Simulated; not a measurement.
**Bands, cutoff and cost in G0W0 for BAs (honeycomb bilayer)**

Aim: see how the G0W0 gap of BAs (honeycomb bilayer) on PBE moves with empty bands and screening cutoff, and what each rung costs.

Method: G0W0 on PBE, plane waves, PAW; PAW set soft_1.

### Step 1. The structure

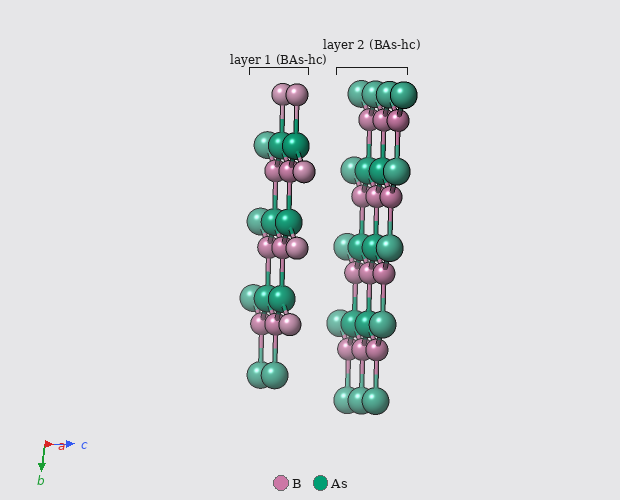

The starting structure, seen from the side, with the c axis across the page (boron pink, arsenic teal). 2×3×1 cells are drawn. Some periodic images of atoms are drawn too.

The cell holds 4 atoms: 2 B and 2 As. Cell: a = 3.371 Å, b = 3.371 Å, c = 30.500 Å, α = 90.0°, β = 90.0°, γ = 120.0°. Regions: layer 1 (BAs-hc), 2 atoms (1 B and 1 As); layer 2 (BAs-hc), 2 atoms (1 B and 1 As). Vacuum lies along c.

The structure was relaxed with PBE-D3(BJ). The runs that relaxed it are not among those shown. The Coulomb interaction is cut off across the vacuum.

### Step 2. 178 empty bands, screening to 41 eV

G0W0 replaces the xc potential by the self-energy, built once from these orbitals. Only a window of levels is corrected, while the sums run over the empty bands that the input names. This step takes PAW set soft_1 files.

File input.yaml:

```yaml
crystal:
  lattice:
    - [3.371343881, 0.0, 0.0]
    - [-1.6856719405, 2.9196694459, 0.0]
    - [0.0, 0.0, 30.5]
  atoms:
    - { symbol: B, position: [0.3333333333, 0.6666666667, 0.4413039236] }
    - { symbol: As, position: [0.6666666667, 0.3333333333, 0.4398083649] }
    - { symbol: B, position: [0.0, 0.0, 0.5601916351] }
    - { symbol: As, position: [0.3333333333, 0.6666666667, 0.5584860113] }
  periodic: [true, true, false]
kpoints:
  mp_grid: { grid: [6, 6, 1] }
hamiltonian:
  xc: pbe
  pseudopotentials: { kind: paw, paw: { folder: soft_1 } }
scf:
  occupations: { method: fixed }
gw:
  n_empty_bands: 178
  ecut_chi: 41
  qp_bands: [v2, c2]
  qp_kpoints: band_edges
  screening: { model: contour_deformation }
```

Started as:

```sh
$ dft run input.yaml --threads 4 --pin off --max-ram 17510MiB --backend cpu --events-out ev --progress --plain --runs-dir out
```

Numbers of over 12 decimals in the logs are rounded to 6 here.

The program printed:

```text
Engine: dft, aarch64-unknown-linux-gnu
Pseudopotentials: kind: paw
Pseudopotential: B, paw, valence charge 3, recommended cutoff 420 eV (normal), soft_1/B.paw
Pseudopotential: As, paw, valence charge 15, recommended cutoff 420 eV (normal), soft_1/As.paw
Functional definition: PBE
  parameter kappa = 0.804
  parameter beta = 0.066725
  exchange = pbe_x(kappa = kappa, mu = beta*pi^2/3)
  correlation = pbe_c(beta = beta)
Crystal: 4 atoms, lattice volume = 300.218 Å³
Basis set: ecut = 420 eV, 5897 PW (Γ)
Bands: 22, of which v1, the nominal top of the filled ones, is band 18 counted from 1 (17 counted from 0)
Symmetry: 6 space group operations
Space group: P3m1 (ITA 156), of the structure as read, at distance tolerance 6.7e-5 Å
k-points: 7 of 36 (time reversal used)
Non-local potential: B, projectors of the file, l = 0: 2, l = 1: 2, l = 2: 1
Non-local potential: As, projectors of the file, l = 0: 2, l = 1: 2, l = 2: 3, l = 3: 1
PAW form: soft (Blöchl's): semilocal exchange-correlation on the pseudo side does not see the compensation charge
PAW one-centre angular grid: B, 110 points (default); XC on 64 Gauss nodes
PAW one-centre angular grid: As, 590 points (default); XC on 64 Gauss nodes
Initial density: superposition of atomic densities (neutral atoms: chi_scale 0, normalization atom)
Initial wavefunctions: pseudopotential atomic-orbital guess
Functional: x = pbe(κ = 0.804, μ = 0.219515), c = pbe(β = 0.066725)
SCF iter   1: F=—  HF=-10023.928711 eV  |F-HF|=—  |Δ(HF+E_count)|=         —  Δρ=3.37e-2  dr2=4.87e0  ethr=3.10e-3  ⟨swp⟩=6.3  Hψ=727  notcnv=0  defer=12
preconditioner: auto → Resta (q_TF=auto, 1.916 Å⁻¹)  ε∞=1.8  [insulator: Δε(μ)=0.162 eV  Ē_g=9.756 eV  n_scr=18 (ndim 8)  ℏωp=8.6 eV  f_vac=0.730  ε∞_Penn≈1.8  vacuum switching on, ρ_ref=6.9e-3 e/Å³]
SCF iter   2: F=—  HF=-10022.864489 eV  |F-HF|=—  |Δ(HF+E_count)|=    1.06e0  Δρ=1.39e-2  dr2=1.08e0  ethr=3.10e-3  ⟨swp⟩=4.1  Hψ=353  notcnv=0  defer=13
SCF iter   3: F=—  HF=-10022.691822 eV  |F-HF|=—  |Δ(HF+E_count)|=   1.73e-1  Δρ=7.12e-3  dr2=2.63e-1  ethr=2.99e-3  ⟨swp⟩=3.4  Hψ=338  notcnv=0  defer=13
SCF iter   4: F=—  HF=-10022.652903 eV  |F-HF|=—  |Δ(HF+E_count)|=   3.89e-2  Δρ=3.43e-3  dr2=4.87e-2  ethr=7.31e-4  ⟨swp⟩=3.4  Hψ=357  notcnv=0  defer=14
SCF iter   5: F=—  HF=-10022.644733 eV  |F-HF|=—  |Δ(HF+E_count)|=   8.17e-3  Δρ=1.08e-3  dr2=3.20e-3  ethr=1.35e-4  ⟨swp⟩=3.1  Hψ=282  notcnv=0  defer=14
SCF iter   6: F=—  HF=-10022.644650 eV  |F-HF|=—  |Δ(HF+E_count)|=   8.29e-5  Δρ=3.22e-4  dr2=3.26e-4  ethr=8.88e-6  ⟨swp⟩=3.3  Hψ=259  notcnv=0  defer=14
SCF iter   7: F=—  HF=-10022.644756 eV  |F-HF|=—  |Δ(HF+E_count)|=   1.06e-4  Δρ=5.36e-5  dr2=1.11e-5  ethr=9.06e-7  ⟨swp⟩=3.0  Hψ=275  notcnv=0  defer=14
SCF iter   8: F=—  HF=-10022.644762 eV  |F-HF|=—  |Δ(HF+E_count)|=   5.69e-6  Δρ=1.79e-5  dr2=2.29e-6  ethr=3.07e-8  ⟨swp⟩=3.1  Hψ=329  notcnv=0  defer=12
SCF iter   9: F=—  HF=-10022.644762 eV  |F-HF|=—  |Δ(HF+E_count)|=   5.47e-8  Δρ=5.37e-6  dr2=1.08e-7  ethr=6.37e-9  ⟨swp⟩=2.7  Hψ=264  notcnv=0  defer=12
SCF iter  10: F=-10022.644762 eV  HF=-10022.644762 eV  |F-HF|=3.30e-9  |Δ(HF+E_count)|=   1.32e-8  Δρ=1.47e-6  dr2=6.79e-9  ethr=2.78e-10  ⟨swp⟩=12.1  Hψ=874  notcnv=0
SCF 1 converged in 10 iterations: F = -10022.644762 eV  dr2 = 6.79e-9
  greatest PAW one-centre occupation: 0.999 electrons in one spin orbital (limit 2), on the As atom at site 3 (counted from 0), in its partial waves of l = 2
NSCF: frozen V_eff on 7 k-points
G₀W₀ screening: q 1/7
[... further progress lines ...]
SCF converged after 10 iterations
Free energy (F): -10022.644762 eV
Harris-Foulkes:  -10022.644762 eV  (|F-HF|=3.30e-9)
Internal energy: -10022.644762 eV  (E = F + TS)
E sigma→0 (E₀):  -10022.644762 eV
Fermi energy:    -4.877089 eV
--- Per-component energies (eV) ---
  E_band       = -985.083126
  E_kinetic    = 289.471875
  E_local      = -69912.490975  (includes V_loc(G=0)·N_el)
  E_nonlocal   = -768.149245
  E_hartree    = 34929.459290
  E_xc         = -203.856152
  E_vxc        = -221.260570  (∫ρ·V_xc dr)
  E_paw        = -4184.406224  (= ΣΔE_a)
  E_vpaw       = -231.571464  (= ΣTr[D̂ρ^β])
  E_aug_tail   = 0.000002  (compensation charges beyond the density's cutoff)
  E_ewald      = 29827.326667
  E_smearing   = -0.000000  (= −TS)
  E_closure    = 0.000000  (closes the sum)
  Σ components = -10022.644762   (vs F -10022.644762, Δ=0.00e0)
--- Band table (eV; the first three rows and the last of 7) ---
  k-point 0: bands = [... 14 lower, -6.5882, -6.5882, -6.3189, -6.3189, -1.2925 (-1.2926°), -1.1478 (-1.1480°), -0.9049, -0.5523]
  k-point 1: bands = [... 14 lower, -8.3274, -7.7345, -7.2988, -7.0187, -1.4128 (-1.4128°), -1.0708 (-1.0708°), -0.7283, -0.1144]
  k-point 2: bands = [... 14 lower, -8.2924, -8.0053, -7.8730, -6.5679, -2.3484, -2.1024, -1.7948, -1.1888]
  k-point 6: bands = [... 14 lower, -11.1016, -10.8320, -5.4008, -4.8771, -4.3567, -3.7359, 1.1883, 1.6419]
  ° read free of the cell's end (the report's vacuum.weakly_bound_levels)
--- G₀W₀: contour deformation, 7 samples at zero and on the imaginary axis and 2 off it, 36 q-points, 178 empty bands' worth ---
  eigenvalues of the whole cell's RPA ε∞ on this k-mesh (on a slab, of 1 + 4πα/V) = 1.1856, 7.3906, 7.3906; static W/v taken at q = 0 is 0.341534
  gw.qp_kpoints: band_edges: 5 of 7 stored k-points solved, in 1 pass; an edge of the gap read off the rows below is read off those points alone
    valence top: of the k-points left out ik 2 came nearest to being solved in a further pass, in band 18 (counted from 1, as in the quasiparticle table): it holds the edge there only if its correction is more favourable than any solved in that band by at least 1.593 eV; those differ by 0.118 eV
    conduction bottom: of the k-points left out ik 2 came nearest to being solved in a further pass, in band 19 (counted from 1, as in the quasiparticle table): it holds the edge there only if its correction is more favourable than any solved in that band by at least 1.983 eV; those differ by 0.419 eV
    ik  band        ε_KS         Σx   Σc(E_QP)       V_xc       Z   E_QP_lin       E_QP  E_QP is
     0    17     -6.3189   -17.6724     2.3417   -15.3616  0.6657    -6.2880    -6.2879  root
     0    18     -6.3189   -17.6724     2.3417   -15.3616  0.6657    -6.2880    -6.2879  root
     0    19     -1.2925    -7.5743    -3.9255   -12.0995  0.6681    -0.6801    -0.6928  root
     0    20     -1.1478    -5.4819    -3.3944    -9.2522  0.6953    -0.7399    -0.7720  root
     1    17     -7.2988   -17.5384     2.5418   -14.9909  0.6489    -7.3045    -7.3045  root
     1    18     -7.0187   -17.5539     2.5262   -15.0206  0.6543    -7.0258    -7.0258  root
     1    19     -1.4128    -8.8551    -4.3328   -13.9653  0.6529    -0.6285    -0.6354  root
     1    20     -1.0708    -8.8981    -4.3539   -14.0424  0.6481    -0.2725    -0.2804  root
     3    17     -6.4447   -13.5208     1.6287   -11.7688  0.6367    -6.5704    -6.5681  root
     3    18     -5.7607   -13.3879     1.2733   -12.0278  0.6514    -5.8483    -5.8474  root
     3    19     -3.5668    -7.7930    -3.2136   -11.3645  0.6629    -3.1818    -3.2088  root
     3    20     -3.2600    -7.8558    -3.3392   -11.5932  0.6569    -2.8255    -2.8618  root
     5    17     -6.7084   -13.3580     1.7293   -11.4889  0.6303    -6.8508    -6.8482  root
     5    18     -5.6183   -13.5296     1.1801   -12.2857  0.6540    -5.6826    -5.6822  root
     5    19     -3.3891    -7.8229    -3.2922   -11.5044  0.6564    -2.9679    -2.9999  root
     5    20     -2.6956    -8.0128    -3.6402   -12.0836  0.6415    -2.2154    -2.2651  root
     6    17     -5.4008   -12.8815     0.6563   -12.2048  0.6653    -5.4212    -5.4212  root
     6    18     -4.8771   -13.6869     0.9213   -12.6986  0.6651    -4.9446    -4.9441  root
     6    19     -4.3567    -7.8015    -2.9066   -11.0913  0.6567    -3.9411    -3.9736  root
     6    20     -3.7359    -8.6605    -2.8692   -11.9229  0.6613    -3.3069    -3.3426  root
```

It took 50 s on 4 threads of Arm Neoverse V1, shared host; peak memory 1.6 GiB.

Reading the cycles: dr2 is the Hartree energy of the density residual (eV), the measure of convergence; HF is the Harris–Foulkes estimate of the energy, which meets the free energy F at convergence.

Numbers from this step:

```
bands summed                                 : 196
plane waves in the screening matrix          : 181
q-points in the mesh                         : 36
G0W0 gap on the mesh                         : 0.9705 eV
k of the valence top                         : 0.3333, 0.3333, 0
k of the conduction bottom                   : 0.3333, 0.3333, 0
starting gap on the mesh                     : 0.5204 eV
Z at the valence top                         : 0.6651
Z at the conduction bottom                   : 0.6567
least direct G0W0 gap on the computed points : 0.9705 eV
```

The gap on the mesh goes from 0.52 eV to 0.97 eV, a correction of +0.45 eV. Between the two edge states, bare exchange in place of the xc potential would open the gap by 4.28 eV, and correlation takes back 3.83 eV.

### Step 3. 442 empty bands, screening to 75 eV

Bands and screening cutoff are moved together, since each hides the error of the other.

Edit input.yaml of step 2 so:

```diff
@@ -18,5 +18,6 @@
   occupations: { method: fixed }
+  convergence: { dr2_threshold: 1.0e-10 }
 gw:
-  n_empty_bands: 178
-  ecut_chi: 41
+  n_empty_bands: 442
+  ecut_chi: 75.0
   qp_bands: [v2, c2]
```

The program printed:

```text
[...]
Crystal: 4 atoms, lattice volume = 300.218 Å³
Basis set: ecut = 420 eV, 5897 PW (Γ)
Bands: 22, of which v1, the nominal top of the filled ones, is band 18 counted from 1 (17 counted from 0)
Symmetry: 6 space group operations
[...]
k-points: 7 of 36 (time reversal used)
[...]
SCF iter   1: F=—  HF=-10023.928711 eV  |F-HF|=—  |Δ(HF+E_count)|=         —  Δρ=3.37e-2  dr2=4.87e0  ethr=3.10e-3  ⟨swp⟩=6.3  Hψ=727  notcnv=0  defer=12
[...]
SCF iter  12: F=-10022.644762 eV  HF=-10022.644762 eV  |F-HF|=2.73e-11  |Δ(HF+E_count)|=  7.15e-10  Δρ=9.61e-8  dr2=3.74e-11  ethr=1.00e-12  ⟨swp⟩=12.3  Hψ=928  notcnv=0
SCF 1 converged in 12 iterations: F = -10022.644762 eV  dr2 = 3.74e-11
[...]
NSCF: frozen V_eff on 7 k-points
G₀W₀ screening: q 1/7
[... further progress lines ...]
SCF converged after 12 iterations
Free energy (F): -10022.644762 eV
[...]
Internal energy: -10022.644762 eV  (E = F + TS)
E sigma→0 (E₀):  -10022.644762 eV
Fermi energy:    -4.877061 eV
[...]
--- Band table (eV; the first three rows and the last of 7) ---
  k-point 0: bands = [... 14 lower, -6.5882, -6.5882, -6.3188, -6.3188, -1.2925 (-1.2926°), -1.1478 (-1.1480°), -0.9049, -0.5522]
  k-point 1: bands = [... 14 lower, -8.3274, -7.7345, -7.2988, -7.0187, -1.4128 (-1.4128°), -1.0708 (-1.0708°), -0.7283, -0.1144]
  k-point 2: bands = [... 14 lower, -8.2924, -8.0052, -7.8730, -6.5679, -2.3484, -2.1024, -1.7948, -1.1888]
  k-point 6: bands = [... 14 lower, -11.1016, -10.8319, -5.4008, -4.8771, -4.3568, -3.7359, 1.1883, 1.6420]
  ° read free of the cell's end (the report's vacuum.weakly_bound_levels)
[...]
bands read: the sum over 460 bands ends inside a degenerate multiplet in 1 slot, whose members it reads at an even weight; the widest, k=0: bands 460 to 461 (counted from 1) at 1/2 each
[...]
`?` marks the rows in doubt; gw_qp.tsv's column doubts and the gw_qp event give each row's grounds
[...]
0    17     -6.3188   -17.6724     2.0032   -15.3616  0.6602    -6.6450    -6.6265  root
     0    18     -6.3188   -17.6724     2.0032   -15.3616  0.6602    -6.6450    -6.6265  root
     0    19     -1.2925    -7.5751    -4.1738   -12.1006  0.6606    -0.9144    -0.9409  root
     0    20     -1.1478    -5.4810    -3.5321    -9.2509  0.6902    -0.9015    -0.9100  root
     1    17     -7.2988   -17.5384     2.2295   -14.9909  0.6448    -7.6373    -7.6169  root
     1    18     -7.0187   -17.5539     2.2098   -15.0206  0.6497    -7.3630    -7.3423  root
     1    19     -1.4128    -8.8551    -4.6628   -13.9653  0.6463    -0.9021    -0.9653  root ?
     1    20     -1.0708    -8.8981    -4.6877   -14.0424  0.6424    -0.5495    -0.6142  root ?
     3    17     -6.4447   -13.5208     1.4436   -11.7688  0.6313    -6.7723    -6.7532  root
     3    18     -5.7607   -13.3878     1.0648   -12.0278  0.6453    -6.0715    -6.0560  root
[...]
6    17     -5.4008   -12.8815     0.4389   -12.2048  0.6598    -5.6472    -5.6386  root
     6    18     -4.8771   -13.6869     0.6950   -12.6986  0.6593    -5.1853    -5.1703  root
     6    19     -4.3568    -7.8016    -3.1144   -11.0913  0.6506    -4.1774    -4.1815  root
     6    20     -3.7359    -8.6604    -3.1005   -11.9229  0.6548    -3.5706    -3.5740  root
```

It took 4.4 min on 4 threads; peak memory 4.1 GiB.

This step gave:

| Quantity | Value |
| --- | --- |
| bands summed | 460 |
| plane waves in the screening matrix | 469 |
| q-points in the mesh | 36 |
| G0W0 gap on the mesh | 0.9888 eV |
| k of the valence top | 0.3333, 0.3333, 0 |
| k of the conduction bottom | 0.3333, 0.3333, 0 |
| starting gap on the mesh | 0.5203 eV |
| Z at the valence top | 0.6593 |
| Z at the conduction bottom | 0.6506 |
| least direct G0W0 gap on the computed points | 0.9888 eV |

Against the run with 6×6×1 mesh, 178 empty bands, screening to 41 eV, PAW set soft_1 files, the gap moves by +0.018 eV.

### Step 4. The runs together

Times are wall times on 4 threads of Arm Neoverse V1, shared host, good to a factor of about two.

```tsv
mesh	files	frequency	bands summed	cutoff (eV)	start (eV)	G0W0 (eV)	time	host memory (GiB)
6×6×1	PAW set soft_1	contour deformation	196	41	0.520	0.970	50 s	1.6
6×6×1	PAW set soft_1	contour deformation	460	75	0.520	0.989	4.4 min	4.1
```

The parts of the quasiparticle energy at the two band edges (eV; QP = start + Σx + Σc − Vxc):

```tsv
run	edge	start	Σx	Σc	Vxc	Z	QP
196 bands	valence top	-4.88	-13.69	0.92	-12.70	0.67	-4.94
196 bands	conduction bottom	-4.36	-7.80	-2.91	-11.09	0.66	-3.97
460 bands	valence top	-4.88	-13.69	0.69	-12.70	0.66	-5.17
460 bands	conduction bottom	-4.36	-7.80	-3.11	-11.09	0.65	-4.18
```

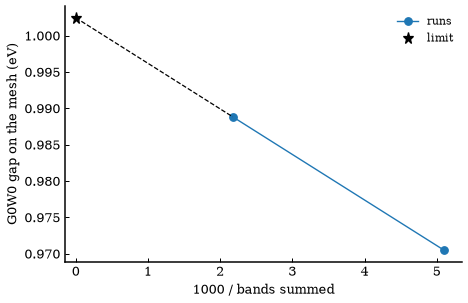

The gap against one over the number of bands; the dashed line carries the two highest rungs to the limit.

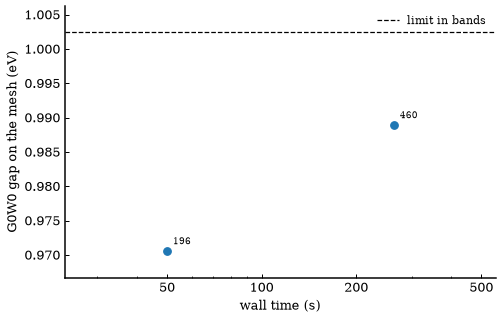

Result against wall time.

### Step 5. Results

| Quantity | Value |
| --- | --- |
| 196 bands, 41 eV | 0.970 eV |
| 460 bands, 75 eV | 0.989 eV |
| estimated limit in bands and cutoff | 1.00 eV |
| mesh and start | 6×6×1, PBE |

In words: A line in one over the bands through the two rungs gives 1.00 eV, +0.01 eV from the top rung; with two points alone it is an unchecked estimate. The rungs stand 0.03 eV (196 bands) and 0.01 eV (460 bands) from it. From 196 to 460 bands the gap moves by +0.02 eV while the time grows 5.3-fold. Σc changes by −0.23 eV at the valence top and −0.21 eV at the conduction bottom, so the levels themselves move more than the gap between them. The mesh in the plane is coarse for a sheet; gap and any exciton binding can still move on denser ones. The many-body steps are scalar-relativistic: spin-orbit coupling is not in them.

[Paths, hosts, dates, memory and timing lines, banners, echoed tables and standing remarks are left out of the program output.]

[Logs are printed without paths, hosts, clocks, repeated set-up lines and the standing remarks that a program may print on its own settings, such as how far it seeks lower states.]

[Runs of the session that timed out or met a known fault of the program may be left out.]

[Cells called generated may have been cut or substituted from an entry of the Crystallography Open Database or the Materials Project.]

[Hosts, paths, dates, database ids (printed as entryN), source tags and the programs' standing remarks are cut or masked in the printed files.]
